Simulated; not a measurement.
## One crystal, many levels of theory: MoS2/WS2 (heterobilayer)

Which level of theory is worth its cost for the gap of MoS2/WS2 (heterobilayer)?

Program: an electronic-structure code. Level of theory: density functionals, hybrids and G0W0, plane waves, PAW. Results are calculated unless marked as measured.

## Step 1: Set-up

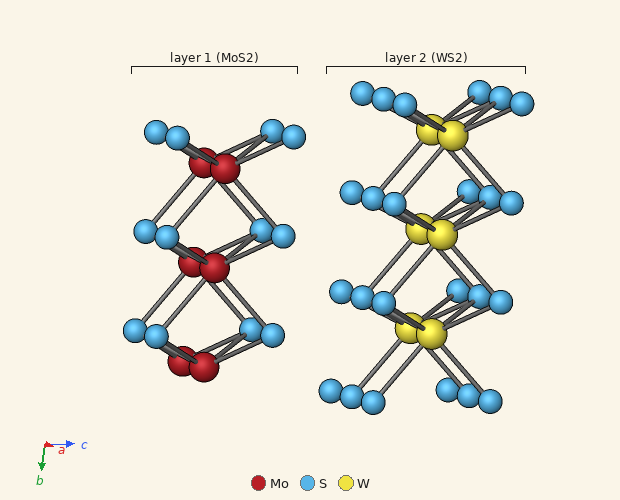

The starting structure, seen from the side, with the c axis across the page (molybdenum red, sulfur blue, tungsten yellow). 2×3×1 cells are drawn. Bonds to atoms that aren't drawn are left out. Some periodic images of atoms are drawn too.

The cell holds 6 atoms: 1 Mo, 4 S and 1 W. Cell: a = 3.119 Å, b = 3.119 Å, c = 41.100 Å, α = 90.0°, β = 90.0°, γ = 120.0°. Regions: layer 1 (MoS2), 3 atoms (1 Mo and 2 S); layer 2 (WS2), 3 atoms (1 W and 2 S). Vacuum lies along c.

The structure was relaxed with PBEsol-D3(BJ). The runs that relaxed it are not among those shown. Spin-orbit coupling is left out unless a step names it. The default PAW set here is soft_2. Its files were made with PBE. The Coulomb interaction is cut off across the vacuum.

## Step 2: PBEsol on the 9×9×1 mesh

Levels along a band path, at the cheap level, show where the edges lie and whether the meshes to come will hold them.

This step: DFT, PBEsol, plane waves, PAW.

The input, input.yaml:

```yaml
crystal:
  lattice:
    - [3.1189453554, 0.0, 0.0]
    - [-1.5594726777, 2.7010859108, 0.0]
    - [0.0, 0.0, 41.1]
  atoms:
    - { symbol: Mo, position: [0.3333333333, 0.6666666667, 0.4289280435] }
    - { symbol: S, position: [0.6666666667, 0.3333333333, 0.4668420277] }
    - { symbol: S, position: [0.6666666667, 0.3333333333, 0.3908931614] }
    - { symbol: W, position: [0.6666666667, 0.3333333333, 0.5708338838] }
    - { symbol: S, position: [0.0, 0.0, 0.6091068386] }
    - { symbol: S, position: [0.0, 0.0, 0.5325908099] }
  periodic: [true, true, false]
kpoints:
  mp_grid: { grid: [9, 9, 1] }
  band_path:
    path:
      - [0, 0, 0]
      - [0.5, 0, 0]
      - [0.3333333333333, 0.3333333333333, 0]
      - [0, 0, 0]
    npoints: 10
hamiltonian:
  xc: pbesol
scf:
  occupations: { method: fermi_dirac, width: 0.02 }
  n_extra_bands: 6
output:
  eigenvalues: true
  write_density: true
  write_potential: true
  elf: true
  volumetric_format: npy
```

On the command line:

```console
$ dft run input.yaml --threads 3 --pin off --max-ram 92160MiB --backend cuda --events-out ev --progress --plain --runs-dir out --devices 1 --max-vram 13GiB  # rebuilt from the run's record
```

Numbers of over 12 decimals in the logs are rounded to 6 here.

Output:

```text
scf.n_extra_bands = 6 over 26 filled bands (N_el = 52.0): the run solves 32 bands
GPUs: using 1 of 1 available (devices: 1).
Engine: dft, x86_64-unknown-linux-gnu
Pseudopotentials: kind: paw
Pseudopotential: Mo, paw, valence charge 14, recommended cutoff 420 eV (normal), Mo.paw
Pseudopotential: S, paw, valence charge 6, recommended cutoff 420 eV (normal), S.paw
Pseudopotential: W, paw, valence charge 14, recommended cutoff 420 eV (normal), W.paw
Functional definition: PBEsol
  exchange = pbesol_x
  correlation = pbesol_c
device memory: the entry about to start is reckoned to put 3.0 GiB on a device that reports 58.9 GiB free (of which the cap on the GPU budget leaves the run 13.0 GiB)
GPU FFT provider: cuFFT
GPU libraries: cuBLAS 13.8.2, cuFFT 12.4.0, cuSOLVER 12.3.4
Crystal: 6 atoms, lattice volume = 346.249 Å³
Basis set: ecut = 420 eV, 6713 PW (Γ)
Bands: 32, of which v1, the nominal top of the filled ones, is band 26 counted from 1 (25 counted from 0)
Symmetry: 6 space group operations
Space group: P3m1 (ITA 156), of the structure as read, at distance tolerance 7.0e-5 Å
k-points: 12 of 81 (time reversal used)
Non-local potential: Mo, projectors of the file, l = 0: 3, l = 1: 2, l = 2: 2, l = 3: 1
Non-local potential: S, projectors of the file, l = 0: 2, l = 1: 2, l = 2: 2
Non-local potential: W, projectors of the file, l = 0: 3, l = 1: 2, l = 2: 2, l = 3: 1
PAW form: soft (Blöchl's): semilocal exchange-correlation on the pseudo side does not see the compensation charge
PAW frozen core: Mo, regenerated for the run's functional, and the local potential with it (the file was generated under x = pbe(κ = 0.804, μ = 0.219515), c = pbe(β = 0.066725))
PAW frozen core: S, regenerated for the run's functional, and the local potential with it (the file was generated under x = pbe(κ = 0.804, μ = 0.219515), c = pbe(β = 0.066725))
PAW frozen core: W, regenerated for the run's functional, and the local potential with it (the file was generated under x = pbe(κ = 0.804, μ = 0.219515), c = pbe(β = 0.066725))
PAW one-centre angular grid: Mo, 590 points (default); XC on 64 Gauss nodes
PAW one-centre angular grid: S, 110 points (default); XC on 64 Gauss nodes
PAW one-centre angular grid: W, 590 points (default); XC on 64 Gauss nodes
Initial density: superposition of atomic densities (neutral atoms: chi_scale 0, normalization atom), corrected by the library's trained network
Initial wavefunctions: pseudopotential atomic-orbital guess
GPU buffer pool allocated for 165888 grid points (all kernels)
GPU transforms: local potential and band sums: pruned to the plane-wave sphere, on 24×24×288
Functional: x = pbesol(κ = 0.804, μ = 0.123457), c = pbesol(β = 0.046)
SCF iter   1: F=—  HF=-18699.170523 eV  |F-HF|=—  |Δ(HF+E_count)|=         —  Δρ=4.43e-3  dr2=1.30e-1  ethr=1.77e-3  ⟨swp⟩=16.8  Hψ=3216  notcnv=0
preconditioner: auto → Resta (q_TF=auto, 1.989 Å⁻¹)  ε∞=3.1  [insulator: Δε(μ)=1.150 eV  Ē_g=8.222 eV  σ=0.020 eV  W_gap=1.00  n_scr=26 (ndim 8)  ℏωp=12.0 eV  f_vac=0.693  D(μ)=0.00/eV (n_scr^D=0)  ε∞_Penn≈3.1  vacuum switching on, ρ_ref=4.9e-3 e/Å³]
SCF iter   2: F=—  HF=-18699.172283 eV  |F-HF|=—  |Δ(HF+E_count)|=   1.76e-3  Δρ=2.65e-3  dr2=8.32e-2  ethr=2.50e-4  ⟨swp⟩=4.8  Hψ=1049  notcnv=0  defer=24
SCF iter   3: F=—  HF=-18699.164770 eV  |F-HF|=—  |Δ(HF+E_count)|=   7.51e-3  Δρ=1.45e-3  dr2=4.58e-3  ethr=1.60e-4  ⟨swp⟩=3.5  Hψ=657  notcnv=0  defer=26
SCF iter   4: F=—  HF=-18699.167018 eV  |F-HF|=—  |Δ(HF+E_count)|=   2.25e-3  Δρ=7.25e-4  dr2=3.51e-3  ethr=8.81e-6  ⟨swp⟩=4.8  Hψ=1158  notcnv=0
SCF iter   5: F=—  HF=-18699.167249 eV  |F-HF|=—  |Δ(HF+E_count)|=   2.31e-4  Δρ=1.77e-4  dr2=2.56e-4  ethr=6.76e-6  ⟨swp⟩=3.4  Hψ=743  notcnv=0
SCF iter   6: F=—  HF=-18699.167227 eV  |F-HF|=—  |Δ(HF+E_count)|=   2.18e-5  Δρ=8.88e-5  dr2=8.05e-5  ethr=4.92e-7  ⟨swp⟩=3.2  Hψ=815  notcnv=0
SCF iter   7: F=—  HF=-18699.167501 eV  |F-HF|=—  |Δ(HF+E_count)|=   2.74e-4  Δρ=3.85e-5  dr2=1.68e-5  ethr=1.55e-7  ⟨swp⟩=3.1  Hψ=746  notcnv=0
SCF iter   8: F=—  HF=-18699.167502 eV  |F-HF|=—  |Δ(HF+E_count)|=   6.04e-7  Δρ=1.98e-5  dr2=3.25e-6  ethr=3.24e-8  ⟨swp⟩=2.9  Hψ=685  notcnv=0
SCF iter   9: F=—  HF=-18699.167502 eV  |F-HF|=—  |Δ(HF+E_count)|=   1.95e-7  Δρ=9.22e-6  dr2=4.84e-7  ethr=6.26e-9  ⟨swp⟩=3.3  Hψ=782  notcnv=0
SCF iter  10: F=-18699.167502 eV  HF=-18699.167502 eV  |F-HF|=1.33e-8  |Δ(HF+E_count)|=   1.89e-7  Δρ=2.92e-6  dr2=4.66e-8  ethr=1.92e-10  ⟨swp⟩=4.7  Hψ=1675  notcnv=0
SCF 1 converged in 10 iterations: F = -18699.167502 eV  dr2 = 4.66e-8
[...]
device memory: the entry about to start is reckoned to put 3.9 GiB on a device that reports 60.9 GiB free (of which the cap on the GPU budget leaves the run 13.0 GiB)
NSCF: frozen V_eff on 31 k-points
WARN: The output density's exchange-correlation potential varies sharply where the density is thin. Do not read a vacuum level from v_tot or v_xc, or from such a field of the output density. On a cell that repeats whose density bears no net charge and no dipole along the vacuum's axis use v_es (v_loc + v_h of the components); under efield.dipole_correction with no amplitude use v_es + v_field, which holds any externa [...]
SCF converged after 10 iterations
Free energy (F): -18699.167502 eV
Harris-Foulkes:  -18699.167502 eV  (|F-HF|=1.33e-8)
Internal energy: -18699.167502 eV  (E = F + TS)
E sigma→0 (E₀):  -18699.167502 eV
Fermi energy:    -4.609135 eV
--- Per-component energies (eV) ---
  E_band       = -1200.967292
  E_kinetic    = 1326.851394
  E_local      = -196269.791594  (includes V_loc(G=0)·N_el)
  E_nonlocal   = 261.995619
  E_hartree    = 97296.948510
  E_xc         = -835.868463
  E_vxc        = -821.503202  (∫ρ·V_xc dr)
  E_paw        = -13916.625713  (= ΣΔE_a)
  E_vpaw       = -292.363385  (= ΣTr[D̂ρ^β])
  E_aug_tail   = -0.000033  (compensation charges beyond the density's cutoff)
  E_ewald      = 93436.643889
  E_core_change = 0.678889  (= ΣΔE_core)
  E_smearing   = -0.000000  (= −TS)
  E_closure    = -0.000000  (closes the sum)
  Σ components = -18699.167502   (vs F -18699.167502, Δ=0.00e0)
--- Band table (eV; the first three rows and the last of 12) ---
  k-point 0: bands = [... 22 lower, -7.3011, -7.2289, -6.2362, -5.1751, -2.9843, -2.9843, -2.7545, -2.7545, ... 2 higher]
  k-point 1: bands = [... 22 lower, -7.2536, -6.7845, -6.2621, -5.5386, -3.1726, -3.1306, -2.9765, -2.9702, ... 2 higher]
  k-point 2: bands = [... 22 lower, -7.5389, -6.9664, -6.6265, -6.4336, -3.7628, -3.3524, -3.3053, -3.0571, ... 2 higher]
  k-point 11: bands = [... 22 lower, -8.3166, -8.0389, -5.8552, -5.8081, -3.9934, -3.7463, -2.9016, -2.6454, ... 2 higher]
```

It took 6.6 s on 1 × NVIDIA H100 80GB HBM3 (shared by 6 runs) with 3 threads of AMD EPYC 7R13 (Zen 3), shared host; peak memory 1 GiB.

In the SCF lines HF is the Harris–Foulkes energy and dr2 the Hartree energy of the density residual, in eV; the loop may stop once dr2 is under the threshold and the program's other checks hold. Hψ counts applications of the Hamiltonian.

Numbers from this step:

```yaml
filled_bands: 26
gap: 1.106 eV
valence_top_at: Γ
conduction_bottom_at: k = (0.167, 0.167, 0.000)
least_direct_gap: 1.815 eV
cell_height: 41.10 Å
thickness_between_outer_atoms: 8.969 Å
ionisation_potential_top_face: 5.090 eV
electron_affinity_top_face: 3.985 eV
```

The gap is indirect, with the least direct gap 0.71 eV higher.

## Step 3: PBEsol+SOC on the 9×9×1 mesh

Spin-orbit coupling can split or shift the edges; a non-collinear run measures by how much.

This step: DFT, PBEsol with spin-orbit coupling, plane waves, PAW.

input.yaml, the sections that differ from step 2:

```yaml
kpoints:
  mp_grid: { grid: [9, 9, 1] }
  band_path:
    path:
      - [0.0, 0.0, 0.0]
      - [0.5, 0.0, 0.0]
      - [0.3333333333, 0.3333333333, 0.0]
      - [0.1666666667, 0.1666666667, 0.0]
    npoints: 1
scf:
  occupations: { method: fermi_dirac, width: 0.02 }
  n_extra_bands: 12
magnetization:
  noncollinear: true
  spin_orbit: true
output:
  eigenvalues: true
# crystal, hamiltonian: as in step 2
```

Output:

```text
[...]
GPUs: using 1 of 1 available (devices: 1).
[...]
non-collinear run that drives no moment, with spin-orbit: no starting moment large enough to seed its density (crystal.atoms[].spin), no starting occupations that ask for one, no magnetisation constraint and no magnetic field, so the semilocal B_xc is pinned to zero
[...]
GPU FFT provider: cuFFT
GPU libraries: cuBLAS 13.8.2, cuFFT 12.4.0, cuSOLVER 12.3.4
Crystal: 6 atoms, lattice volume = 346.249 Å³
Basis set: ecut = 420 eV, 6713 PW (Γ)
Bands: 64, of which v1, the nominal top of the filled ones, is band 52 counted from 1 (51 counted from 0)
Symmetry: 6 space group operations + 6 with time reversal
[...]
k-points: 12 of 81 (time reversal used)
Projection manifold: j_resolved (fully-relativistic pseudo-atomic orbitals)
[...]
GPU buffer pool allocated for 165888 grid points (all kernels)
[...]
site 1: m = (+0.0000, +0.0000, +0.0000) μB, |m| = 0.0000 μB  (R = 0.98 Å)
  site 2: m = (+0.0000, +0.0000, +0.0000) μB, |m| = 0.0000 μB  (R = 0.98 Å)
  site 3: m = (+0.0000, +0.0000, +0.0000) μB, |m| = 0.0000 μB  (R = 0.99 Å)
  site 4: m = (+0.0000, +0.0000, +0.0000) μB, |m| = 0.0000 μB  (R = 0.99 Å)
  site 5: m = (+0.0000, +0.0000, +0.0000) μB, |m| = 0.0000 μB  (R = 0.99 Å)
Free energy (F): -18724.441206 eV
[...]
Internal energy: -18724.441206 eV  (E = F + TS)
E sigma→0 (E₀):  -18724.441206 eV
Fermi energy:    -4.625860 eV
[...]
--- Band table (eV; the first three rows and the last of 12) ---
  k-point 0: bands = [... 48 lower, -6.2127, -6.2127, -5.1644, -5.1644, -3.0211, -3.0211, -2.9605, -2.9605, ... 8 higher]
  k-point 1: bands = [... 48 lower, -6.2458, -6.2431, -5.5352, -5.5240, -3.2050, -3.1885, -3.1471, -3.1381, ... 8 higher]
  k-point 2: bands = [... 48 lower, -6.6129, -6.6055, -6.4345, -6.4159, -3.7815, -3.7660, -3.3946, -3.3809, ... 8 higher]
  k-point 11: bands = [... 48 lower, -6.0043, -5.9250, -5.7800, -5.5979, -3.9968, -3.9934, -3.7963, -3.7526, ... 8 higher]
[key lines of the parts left out:]
SCF converged after 13 iterations
Magnetization: |M| = 0.0000 μB,  M = (+0.0000, +0.0000, +0.0000) μB
```

Wall time 4.7 s (1 × NVIDIA H100 80GB HBM3 (shared by 6 runs) with 3 threads); peak memory 1.1 GiB; 8.5 s of CPU time.

Numbers from this step:

- gap: 1.029 eV
- valence top at: Γ
- conduction bottom at: k = (0.167, 0.167, 0.000)
- least direct gap: 1.601 eV
- cell height: 41.10 Å
- thickness between outer atoms: 8.969 Å
- ionisation potential (top face): 5.080 eV
- electron affinity (top face): 4.050 eV

The gap stands −0.08 eV against PBEsol.

## Step 4: HSE06 on the 9×9×1 mesh

HSE06 mixes in a quarter of exact exchange at short range. Exchange couples all pairs of k points, which makes a full band path dear, so levels are read on the mesh and at chosen points.

This step: DFT, HSE06, plane waves, PAW.

Changes to input.yaml since step 3:

```diff
@@ -23,9 +23,6 @@
 hamiltonian:
-  xc: pbesol
+  xc: hse06
 scf:
-  occupations: { method: fermi_dirac, width: 0.02 }
-  n_extra_bands: 12
-magnetization:
-  noncollinear: true
-  spin_orbit: true
+  occupations: { method: fixed }
+  n_extra_bands: 6
 output:
```

Output:

```text
[...]
GPUs: using 1 of 1 available (devices: 1).
[...]
davidson cushion auto → on  (no smearing: the cushion is to keep the highest requested band from converging to the state above it; pin scf.eigensolver.cushion to override)
[...]
GPU FFT provider: cuFFT
GPU libraries: cuBLAS 13.8.2, cuFFT 12.4.0, cuSOLVER 12.3.4
Crystal: 6 atoms, lattice volume = 346.249 Å³
Basis set: ecut = 420 eV, 6713 PW (Γ)
[...]
k-point 0: bands = [... 22 lower, -7.8845, -7.8845, -6.6759, -5.5512, -2.6502, -2.6502, -2.3976, -2.3976, ... 2 higher]
  k-point 1: bands = [... 22 lower, -7.8796, -7.4068, -6.7213, -5.9500, -2.8767, -2.7895, -2.6854, -2.6395, ... 2 higher]
  k-point 2: bands = [... 22 lower, -8.2354, -7.6267, -7.1267, -6.9318, -3.5098, -3.0994, -3.0092, -2.7624, ... 2 higher]
  k-point 11: bands = [... 22 lower, -9.1298, -8.8545, -6.2412, -6.1567, -3.8905, -3.5683, -2.4816, -2.1803, ... 2 higher]
  the weakly bound empty levels are not read free of the cell's end (exact_exchange)
[key lines of the parts left out:]
Free energy (F): -18959.147680 eV
Fermi energy:    -5.551152 eV
```

Wall time 36 s (1 × NVIDIA H100 80GB HBM3 (shared by 6 runs) with 3 threads); peak memory 1.9 GiB.

This step gave:

- gap: 1.661 eV
- valence top at: Γ
- conduction bottom at: K
- least direct gap: 2.266 eV
- ionisation potential (top face): 5.473 eV
- electron affinity (top face): 3.812 eV

The gap stands +0.55 eV against PBEsol, and the conduction bottom moves to (0.333, 0.333, 0.000).

(Continued in part 2 of 2.)

[Paths, hosts, dates, memory and timing lines, banners, echoed tables and standing remarks are left out of the program output.]

[Logs are printed without paths, hosts, clocks, repeated set-up lines and the standing remarks that a program may print on its own settings, such as how far it seeks lower states.]

[Runs of the session that timed out or met a known fault of the program may be left out.]

[Cells called generated may have been cut or substituted from an entry of the Crystallography Open Database or the Materials Project.]

[Hosts, paths, dates, database ids (printed as entryN), source tags and the programs' standing remarks are cut or masked in the printed files.]
